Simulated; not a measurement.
Molecular dynamics, with input and output: C3H7 (part 1 of 3)

System: C3H7, multiplicity 2.
Method: UKS PBE0-D4/def2-mTZVP.

It belongs to a series of runs on one base structure; here: dynamics from the highest image of the converged band. Figures and captions count atoms from 1; the log counts them from 0 in places.

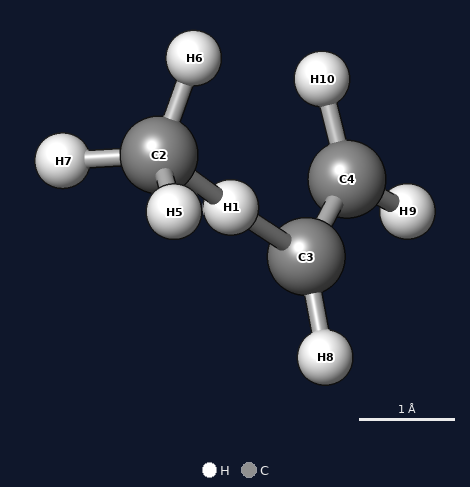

The input geometry (ball-and-stick view, seen at a tilt; atoms are numbered from 1 in the order of the input).

**Input**
```yaml
crystal:
  periodic: [false, false, false]
  atoms:
    - { symbol: H, position_ang: [0.417483, -0.2699, 0.148747] }
    - { symbol: C, position_ang: [1.492809, 0.11202, 0.793528] }
    - { symbol: C, position_ang: [-0.720005, -0.608219, -0.521968] }
    - { symbol: C, position_ang: [-1.609446, 0.334322, -0.739417] }
    - { symbol: H, position_ang: [2.279955, -0.557839, 0.456792] }
    - { symbol: H, position_ang: [1.654132, 1.144729, 0.494949] }
    - { symbol: H, position_ang: [1.254536, 0.000289, 1.848027] }
    - { symbol: H, position_ang: [-0.771118, -1.652717, -0.812559] }
    - { symbol: H, position_ang: [-2.543068, 0.141353, -1.266774] }
    - { symbol: H, position_ang: [-1.455079, 1.356063, -0.401225] }
magnetization:
  spin_polarized: true
  initial_magnetization: 1
basis:
  gaussian: { orbitals: def2-mTZVP }
hamiltonian:
  xc: pbe0
  dispersion: d4
md:
  timestep: 0.5
  n_steps: 200
  ensemble: nve
  temperature: 300.0
  initial_velocities: maxwell_boltzmann
  seed: 6933
```

Launch command:
```bash
dft run input.yaml --threads 2 --pin off --max-ram 3072MiB --backend cpu --events-out ev --progress --plain --runs-dir out
```

**Output**
```
Engine: dft, aarch64-unknown-linux-gnu
Functional definition: PBE0
  parameter a = 0.25
  parameter kappa = 0.804
  parameter beta = 0.06672455060314922
  exchange = (1 - a)*pbe_x(kappa = kappa, mu = beta*pi^2/3) + a*exact_x
  correlation = pbe_c(beta = beta)
818 factors; integrals over basis functions are off by at most 5.7e-4 eV
mean field evaluation 1: about -3211.1676 eV, gradient 3.9e1 eV
mean field evaluation 2: about -3211.0462 eV, gradient 3.8e1 eV
mean field evaluation 4: about -3218.2390 eV, gradient 2.6e0 eV
mean field evaluation 8: about -3218.3369 eV, gradient 1.4e-1 eV
mean field evaluation 16: about -3218.3377 eV, gradient 3.1e-4 eV
mean field -3218.33774844 eV, -118.2717307876 hartree, gradient 8.0e-5 eV, S^2 0.764140; 0 other end points of the search recorded, 0 dependent functions left out
the calculation of the forces begins
reference -3218.33777960 eV, -118.2717319325 hartree; 13, 12 occupied and 65, 66 virtual orbitals, 818 factors
md step     0: t =     0.00 fs  T =   300.0 K  F+E_penalty+E_count = -3218.43197300 eV  E_kin = 0.310224 eV  conserved = -3218.12174900 eV  (30 SCF iters)
these checks for a lower state are left out or cut short: starts, cluster_reference, orbital_swaps, neighbouring_geometries, increment
818 factors; integrals over basis functions are off by at most 5.8e-4 eV
mean field -3218.32816628 eV, -118.2713786495 hartree, gradient 2.5e-5 eV, S^2 0.764307; 0 other end points of the search recorded, 0 dependent functions left out
the calculation of the forces begins
reference -3218.32819753 eV, -118.2713797979 hartree; 13, 12 occupied and 65, 66 virtual orbitals, 818 factors
md step     1: t =     0.50 fs  T =   290.8 K  F+E_penalty+E_count = -3218.42221897 eV  E_kin = 0.300721 eV  conserved = -3218.12149776 eV  (37 SCF iters)
[... from here on the SCF iterations and repeated set-up lines of each step are left out, up to the last step ...]
md step     2: t =     1.00 fs  T =   266.4 K  F+E_penalty+E_count = -3218.39645532 eV  E_kin = 0.275487 eV  conserved = -3218.12096809 eV  (37 SCF iters)
md step     3: t =     1.50 fs  T =   234.5 K  F+E_penalty+E_count = -3218.36280941 eV  E_kin = 0.242459 eV  conserved = -3218.12035074 eV  (37 SCF iters)
md step     4: t =     2.00 fs  T =   204.1 K  F+E_penalty+E_count = -3218.33091656 eV  E_kin = 0.211091 eV  conserved = -3218.11982509 eV  (32 SCF iters)
md step     5: t =     2.50 fs  T =   183.3 K  F+E_penalty+E_count = -3218.30906945 eV  E_kin = 0.189551 eV  conserved = -3218.11951854 eV  (32 SCF iters)
md step     6: t =     3.00 fs  T =   176.6 K  F+E_penalty+E_count = -3218.30215769 eV  E_kin = 0.182670 eV  conserved = -3218.11948774 eV  (32 SCF iters)
md step     7: t =     3.50 fs  T =   184.7 K  F+E_penalty+E_count = -3218.31072376 eV  E_kin = 0.191004 eV  conserved = -3218.11971934 eV  (32 SCF iters)
md step     8: t =     4.00 fs  T =   204.1 K  F+E_penalty+E_count = -3218.33115523 eV  E_kin = 0.211013 eV  conserved = -3218.12014234 eV  (32 SCF iters)
md step     9: t =     4.50 fs  T =   228.4 K  F+E_penalty+E_count = -3218.35682680 eV  E_kin = 0.236182 eV  conserved = -3218.12064505 eV  (38 SCF iters)
md step    10: t =     5.00 fs  T =   250.3 K  F+E_penalty+E_count = -3218.37992450 eV  E_kin = 0.258835 eV  conserved = -3218.12108939 eV  (38 SCF iters)
md step    11: t =     5.50 fs  T =   263.4 K  F+E_penalty+E_count = -3218.39368657 eV  E_kin = 0.272357 eV  conserved = -3218.12133007 eV  (38 SCF iters)
md step    12: t =     6.00 fs  T =   264.4 K  F+E_penalty+E_count = -3218.39470797 eV  E_kin = 0.273456 eV  conserved = -3218.12125219 eV  (38 SCF iters)
md step    13: t =     6.50 fs  T =   255.1 K  F+E_penalty+E_count = -3218.38467298 eV  E_kin = 0.263838 eV  conserved = -3218.12083544 eV  (38 SCF iters)
md step    14: t =     7.00 fs  T =   242.1 K  F+E_penalty+E_count = -3218.37054513 eV  E_kin = 0.250330 eV  conserved = -3218.12021533 eV  (38 SCF iters)
md step    15: t =     7.50 fs  T =   234.7 K  F+E_penalty+E_count = -3218.36235737 eV  E_kin = 0.242679 eV  conserved = -3218.11967882 eV  (38 SCF iters)
md step    16: t =     8.00 fs  T =   241.0 K  F+E_penalty+E_count = -3218.36878372 eV  E_kin = 0.249243 eV  conserved = -3218.11954110 eV  (32 SCF iters)
md step    17: t =     8.50 fs  T =   263.5 K  F+E_penalty+E_count = -3218.39240231 eV  E_kin = 0.272458 eV  conserved = -3218.11994463 eV  (37 SCF iters)
md step    18: t =     9.00 fs  T =   296.8 K  F+E_penalty+E_count = -3218.42760101 eV  E_kin = 0.306872 eV  conserved = -3218.12072893 eV  (37 SCF iters)
md step    19: t =     9.50 fs  T =   330.2 K  F+E_penalty+E_count = -3218.46297489 eV  E_kin = 0.341474 eV  conserved = -3218.12150064 eV  (37 SCF iters)
md step    20: t =    10.00 fs  T =   353.3 K  F+E_penalty+E_count = -3218.48716715 eV  E_kin = 0.365298 eV  conserved = -3218.12186953 eV  (36 SCF iters)
md step    21: t =    10.50 fs  T =   360.7 K  F+E_penalty+E_count = -3218.49468718 eV  E_kin = 0.373002 eV  conserved = -3218.12168522 eV  (34 SCF iters)
md step    22: t =    11.00 fs  T =   355.0 K  F+E_penalty+E_count = -3218.48821942 eV  E_kin = 0.367107 eV  conserved = -3218.12111276 eV  (34 SCF iters)
md step    23: t =    11.50 fs  T =   344.1 K  F+E_penalty+E_count = -3218.47628678 eV  E_kin = 0.355787 eV  conserved = -3218.12050024 eV  (35 SCF iters)
md step    24: t =    12.00 fs  T =   336.6 K  F+E_penalty+E_count = -3218.46816934 eV  E_kin = 0.348030 eV  conserved = -3218.12013971 eV  (35 SCF iters)
md step    25: t =    12.50 fs  T =   337.9 K  F+E_penalty+E_count = -3218.46952308 eV  E_kin = 0.349411 eV  conserved = -3218.12011170 eV  (35 SCF iters)
md step    26: t =    13.00 fs  T =   348.8 K  F+E_penalty+E_count = -3218.48099083 eV  E_kin = 0.360674 eV  conserved = -3218.12031725 eV  (35 SCF iters)
md step    27: t =    13.50 fs  T =   366.4 K  F+E_penalty+E_count = -3218.49947373 eV  E_kin = 0.378859 eV  conserved = -3218.12061508 eV  (35 SCF iters)
md step    28: t =    14.00 fs  T =   386.1 K  F+E_penalty+E_count = -3218.52018543 eV  E_kin = 0.399269 eV  conserved = -3218.12091644 eV  (35 SCF iters)
md step    29: t =    14.50 fs  T =   403.2 K  F+E_penalty+E_count = -3218.53809260 eV  E_kin = 0.416905 eV  conserved = -3218.12118740 eV  (35 SCF iters)
md step    30: t =    15.00 fs  T =   413.1 K  F+E_penalty+E_count = -3218.54861935 eV  E_kin = 0.427217 eV  conserved = -3218.12140254 eV  (35 SCF iters)
md step    31: t =    15.50 fs  T =   412.6 K  F+E_penalty+E_count = -3218.54821775 eV  E_kin = 0.426711 eV  conserved = -3218.12150685 eV  (34 SCF iters)
md step    32: t =    16.00 fs  T =   400.3 K  F+E_penalty+E_count = -3218.53532183 eV  E_kin = 0.413907 eV  conserved = -3218.12141455 eV  (36 SCF iters)
md step    33: t =    16.50 fs  T =   377.7 K  F+E_penalty+E_count = -3218.51166519 eV  E_kin = 0.390613 eV  conserved = -3218.12105187 eV  (36 SCF iters)
md step    34: t =    17.00 fs  T =   350.9 K  F+E_penalty+E_count = -3218.48329363 eV  E_kin = 0.362862 eV  conserved = -3218.12043162 eV  (37 SCF iters)
md step    35: t =    17.50 fs  T =   329.2 K  F+E_penalty+E_count = -3218.46017339 eV  E_kin = 0.340458 eV  conserved = -3218.11971587 eV  (32 SCF iters)
md step    36: t =    18.00 fs  T =   323.3 K  F+E_penalty+E_count = -3218.45354229 eV  E_kin = 0.334343 eV  conserved = -3218.11919956 eV  (32 SCF iters)
md step    37: t =    18.50 fs  T =   340.6 K  F+E_penalty+E_count = -3218.47135928 eV  E_kin = 0.352178 eV  conserved = -3218.11918158 eV  (31 SCF iters)
md step    38: t =    19.00 fs  T =   381.1 K  F+E_penalty+E_count = -3218.51382706 eV  E_kin = 0.394041 eV  conserved = -3218.11978637 eV  (38 SCF iters)
md step    39: t =    19.50 fs  T =   435.9 K  F+E_penalty+E_count = -3218.57161979 eV  E_kin = 0.450755 eV  conserved = -3218.12086460 eV  (38 SCF iters)
md step    40: t =    20.00 fs  T =   489.5 K  F+E_penalty+E_count = -3218.62826708 eV  E_kin = 0.506225 eV  conserved = -3218.12204250 eV  (38 SCF iters)
md step    41: t =    20.50 fs  T =   525.2 K  F+E_penalty+E_count = -3218.66596184 eV  E_kin = 0.543092 eV  conserved = -3218.12287000 eV  (38 SCF iters)
md step    42: t =    21.00 fs  T =   531.4 K  F+E_penalty+E_count = -3218.67253816 eV  E_kin = 0.549557 eV  conserved = -3218.12298114 eV  (37 SCF iters, 3 dispersion substeps)
md step    43: t =    21.50 fs  T =   507.5 K  F+E_penalty+E_count = -3218.64705310 eV  E_kin = 0.524807 eV  conserved = -3218.12224576 eV  (37 SCF iters, 3 dispersion substeps)
md step    44: t =    22.00 fs  T =   464.8 K  F+E_penalty+E_count = -3218.60155357 eV  E_kin = 0.480650 eV  conserved = -3218.12090330 eV  (37 SCF iters, 3 dispersion substeps)
md step    45: t =    22.50 fs  T =   423.1 K  F+E_penalty+E_count = -3218.55711270 eV  E_kin = 0.437551 eV  conserved = -3218.11956151 eV  (38 SCF iters, 3 dispersion substeps)
md step    46: t =    23.00 fs  T =   401.9 K  F+E_penalty+E_count = -3218.53448975 eV  E_kin = 0.415592 eV  conserved = -3218.11889772 eV  (30 SCF iters, 3 dispersion substeps)
md step    47: t =    23.50 fs  T =   410.8 K  F+E_penalty+E_count = -3218.54400185 eV  E_kin = 0.424809 eV  conserved = -3218.11919332 eV  (29 SCF iters, 3 dispersion substeps)
md step    48: t =    24.00 fs  T =   445.9 K  F+E_penalty+E_count = -3218.58126899 eV  E_kin = 0.461112 eV  conserved = -3218.12015725 eV  (30 SCF iters, 3 dispersion substeps)
md step    49: t =    24.50 fs  T =   493.3 K  F+E_penalty+E_count = -3218.63133421 eV  E_kin = 0.510105 eV  conserved = -3218.12122963 eV  (36 SCF iters, 3 dispersion substeps)
md step    50: t =    25.00 fs  T =   536.7 K  F+E_penalty+E_count = -3218.67697298 eV  E_kin = 0.554977 eV  conserved = -3218.12199629 eV  (36 SCF iters, 3 dispersion substeps)
md step    51: t =    25.50 fs  T =   563.7 K  F+E_penalty+E_count = -3218.70523830 eV  E_kin = 0.582911 eV  conserved = -3218.12232708 eV  (35 SCF iters, 3 dispersion substeps)
md step    52: t =    26.00 fs  T =   568.3 K  F+E_penalty+E_count = -3218.70993792 eV  E_kin = 0.587676 eV  conserved = -3218.12226237 eV  (34 SCF iters, 3 dispersion substeps)
md step    53: t =    26.50 fs  T =   550.7 K  F+E_penalty+E_count = -3218.69139030 eV  E_kin = 0.569517 eV  conserved = -3218.12187368 eV  (34 SCF iters, 3 dispersion substeps)
md step    54: t =    27.00 fs  T =   516.6 K  F+E_penalty+E_count = -3218.65541723 eV  E_kin = 0.534194 eV  conserved = -3218.12122338 eV  (32 SCF iters, 3 dispersion substeps)
md step    55: t =    27.50 fs  T =   475.6 K  F+E_penalty+E_count = -3218.61222541 eV  E_kin = 0.491815 eV  conserved = -3218.12041084 eV  (34 SCF iters, 3 dispersion substeps)
md step    56: t =    28.00 fs  T =   440.0 K  F+E_penalty+E_count = -3218.57461324 eV  E_kin = 0.454990 eV  conserved = -3218.11962337 eV  (30 SCF iters, 3 dispersion substeps)
md step    57: t =    28.50 fs  T =   421.4 K  F+E_penalty+E_count = -3218.55488786 eV  E_kin = 0.435776 eV  conserved = -3218.11911231 eV  (30 SCF iters, 3 dispersion substeps)
md step    58: t =    29.00 fs  T =   427.3 K  F+E_penalty+E_count = -3218.56093814 eV  E_kin = 0.441852 eV  conserved = -3218.11908598 eV  (31 SCF iters, 3 dispersion substeps)
md step    59: t =    29.50 fs  T =   457.9 K  F+E_penalty+E_count = -3218.59307262 eV  E_kin = 0.473478 eV  conserved = -3218.11959475 eV  (31 SCF iters, 3 dispersion substeps)
md step    60: t =    30.00 fs  T =   505.6 K  F+E_penalty+E_count = -3218.64330493 eV  E_kin = 0.522805 eV  conserved = -3218.12049961 eV  (35 SCF iters, 3 dispersion substeps)
md step    61: t =    30.50 fs  T =   557.0 K  F+E_penalty+E_count = -3218.69755690 eV  E_kin = 0.576021 eV  conserved = -3218.12153574 eV  (35 SCF iters, 3 dispersion substeps)
md step    62: t =    31.00 fs  T =   597.1 K  F+E_penalty+E_count = -3218.73984788 eV  E_kin = 0.617443 eV  conserved = -3218.12240478 eV  (34 SCF iters, 3 dispersion substeps)
md step    63: t =    31.50 fs  T =   613.3 K  F+E_penalty+E_count = -3218.75706607 eV  E_kin = 0.634233 eV  conserved = -3218.12283311 eV  (34 SCF iters, 3 dispersion substeps)
md step    64: t =    32.00 fs  T =   600.2 K  F+E_penalty+E_count = -3218.74331574 eV  E_kin = 0.620705 eV  conserved = -3218.12261034 eV  (35 SCF iters, 3 dispersion substeps)
md step    65: t =    32.50 fs  T =   562.2 K  F+E_penalty+E_count = -3218.70307480 eV  E_kin = 0.581400 eV  conserved = -3218.12167498 eV  (35 SCF iters, 3 dispersion substeps)
md step    66: t =    33.00 fs  T =   514.0 K  F+E_penalty+E_count = -3218.65176357 eV  E_kin = 0.531498 eV  conserved = -3218.12026544 eV  (34 SCF iters, 3 dispersion substeps)
md step    67: t =    33.50 fs  T =   476.4 K  F+E_penalty+E_count = -3218.61163081 eV  E_kin = 0.492648 eV  conserved = -3218.11898316 eV  (34 SCF iters, 3 dispersion substeps)
md step    68: t =    34.00 fs  T =   468.0 K  F+E_penalty+E_count = -3218.60244697 eV  E_kin = 0.483919 eV  conserved = -3218.11852797 eV  (29 SCF iters, 3 dispersion substeps)
md step    69: t =    34.50 fs  T =   495.1 K  F+E_penalty+E_count = -3218.63114712 eV  E_kin = 0.511963 eV  conserved = -3218.11918384 eV  (29 SCF iters, 3 dispersion substeps)
md step    70: t =    35.00 fs  T =   548.5 K  F+E_penalty+E_count = -3218.68772388 eV  E_kin = 0.567150 eV  conserved = -3218.12057404 eV  (36 SCF iters, 3 dispersion substeps)
md step    71: t =    35.50 fs  T =   608.0 K  F+E_penalty+E_count = -3218.75073703 eV  E_kin = 0.628755 eV  conserved = -3218.12198157 eV  (36 SCF iters, 3 dispersion substeps)
md step    72: t =    36.00 fs  T =   652.9 K  F+E_penalty+E_count = -3218.79800167 eV  E_kin = 0.675153 eV  conserved = -3218.12284887 eV  (36 SCF iters, 3 dispersion substeps)
md step    73: t =    36.50 fs  T =   669.5 K  F+E_penalty+E_count = -3218.81529912 eV  E_kin = 0.692316 eV  conserved = -3218.12298285 eV  (37 SCF iters, 3 dispersion substeps)
md step    74: t =    37.00 fs  T =   655.0 K  F+E_penalty+E_count = -3218.79978671 eV  E_kin = 0.677320 eV  conserved = -3218.12246684 eV  (32 SCF iters, 3 dispersion substeps)
md step    75: t =    37.50 fs  T =   616.5 K  F+E_penalty+E_count = -3218.75901661 eV  E_kin = 0.637492 eV  conserved = -3218.12152437 eV  (37 SCF iters, 3 dispersion substeps)
md step    76: t =    38.00 fs  T =   567.7 K  F+E_penalty+E_count = -3218.70749746 eV  E_kin = 0.587049 eV  conserved = -3218.12044826 eV  (37 SCF iters, 3 dispersion substeps)
md step    77: t =    38.50 fs  T =   524.6 K  F+E_penalty+E_count = -3218.66201783 eV  E_kin = 0.542467 eV  conserved = -3218.11955060 eV  (37 SCF iters, 3 dispersion substeps)
md step    78: t =    39.00 fs  T =   500.5 K  F+E_penalty+E_count = -3218.63666708 eV  E_kin = 0.517584 eV  conserved = -3218.11908262 eV  (30 SCF iters, 3 dispersion substeps)
md step    79: t =    39.50 fs  T =   502.6 K  F+E_penalty+E_count = -3218.63884429 eV  E_kin = 0.519693 eV  conserved = -3218.11915145 eV  (31 SCF iters, 3 dispersion substeps)
md step    80: t =    40.00 fs  T =   529.8 K  F+E_penalty+E_count = -3218.66751531 eV  E_kin = 0.547817 eV  conserved = -3218.11969797 eV  (31 SCF iters, 3 dispersion substeps)
md step    81: t =    40.50 fs  T =   574.0 K  F+E_penalty+E_count = -3218.71407214 eV  E_kin = 0.593524 eV  conserved = -3218.12054853 eV  (37 SCF iters, 3 dispersion substeps)
md step    82: t =    41.00 fs  T =   622.4 K  F+E_penalty+E_count = -3218.76505714 eV  E_kin = 0.643566 eV  conserved = -3218.12149092 eV  (37 SCF iters, 3 dispersion substeps)
md step    83: t =    41.50 fs  T =   660.8 K  F+E_penalty+E_count = -3218.80561347 eV  E_kin = 0.683294 eV  conserved = -3218.12231956 eV  (37 SCF iters, 3 dispersion substeps)
md step    84: t =    42.00 fs  T =   677.0 K  F+E_penalty+E_count = -3218.82292817 eV  E_kin = 0.700095 eV  conserved = -3218.12283309 eV  (36 SCF iters, 3 dispersion substeps)
md step    85: t =    42.50 fs  T =   664.1 K  F+E_penalty+E_count = -3218.80958144 eV  E_kin = 0.686760 eV  conserved = -3218.12282179 eV  (36 SCF iters, 3 dispersion substeps)
md step    86: t =    43.00 fs  T =   623.4 K  F+E_penalty+E_count = -3218.76681117 eV  E_kin = 0.644689 eV  conserved = -3218.12212231 eV  (36 SCF iters, 3 dispersion substeps)
md step    87: t =    43.50 fs  T =   566.6 K  F+E_penalty+E_count = -3218.70670033 eV  E_kin = 0.585908 eV  conserved = -3218.12079273 eV  (36 SCF iters, 3 dispersion substeps)
md step    88: t =    44.00 fs  T =   513.9 K  F+E_penalty+E_count = -3218.65069845 eV  E_kin = 0.531395 eV  conserved = -3218.11930354 eV  (37 SCF iters, 3 dispersion substeps)
```

Time and hardware: the PBE0-D4/def2-mTZVP dynamics run behind this (10 atoms in its input) took 4.8 min of wall time on 2 threads of Arm Neoverse V2, with a peak memory of 0.19 GiB. The host was shared with other jobs. The program was a development build.
